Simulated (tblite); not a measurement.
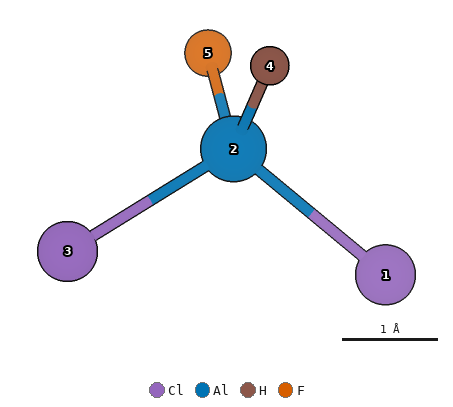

Fig. 1: The input geometry (ball-and-stick view, seen at a tilt; atoms are numbered from 1 in the order of the input). Sticks mark near contacts.

Run report: AlHCl2F (charge −1), frequency calculation

AlHCl2F, charge −1, SMILES [F][AlH-]([Cl])[Cl], computed with GFN2-xTB harmonic vibrations, gas phase (tblite 0.8.0).

### Input
```
{"job": {"kind": "ir", "xc": "GFN2-xTB", "basis": "xTB"}, "charge": -1, "multiplicity": 1}
Cl    -1.700501    -0.920890    -0.279476
Al     0.023503     0.084904     0.410319
Cl     1.765229    -0.874824    -0.299726
H      0.000138     1.527046    -0.165008
F      0.030453     0.167500     2.100840
```

The first line tells a small driver script what to run in tblite; the rest is the geometry in Å.

Machine: 1 CPU thread, shared host.

Launched with:
```bash
OMP_NUM_THREADS=1 python <driver script> task.json out
```

### The program's output
```
mode    cm-1     km/mol
  1     121.5      1.10
  2     153.2      9.32
  3     205.7     12.26
  4     391.4     22.47
  5     448.5     76.85
  6     610.7     61.84
  7     635.5    451.75
  8     682.8    283.94
  9    1722.7    269.64
ZPE 29.739  H(298)-E 47.227  G(298)-E -50.367 kJ/mol  S 327.33 J/(mol K)
```

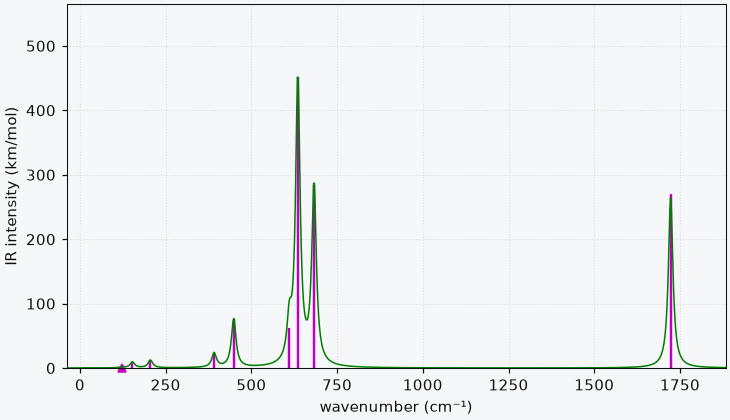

Fig. 2: Harmonic infrared spectrum, unscaled: sticks (degenerate modes added up, dark ones marked on the axis) with a Lorentzian envelope of 16 cm⁻¹ full width, scaled to the tallest stick. 9 modes from 122 to 1723 cm⁻¹, none imaginary. The strongest line is at 636 cm⁻¹ (452 km/mol). All modes, in cm⁻¹ (km/mol): 122 (1.1), 153 (9.3), 206 (12.3), 391 (22), 448 (77), 611 (62), 636 (452), 683 (284), 1723 (270).

### Results in brief

| quantity | value |
| --- | --- |
| outcome | converged |
| total energy | −433.0080 eV |
| zero-point energy | 7.1080 kcal/mol |
| peak memory | 0.32 GiB |

The GFN2-xTB harmonic vibrations run behind this (5 atoms in its input) took 0.21 s on one thread of Intel Xeon Platinum 8259CL. The machine was shared, so the time is rough.
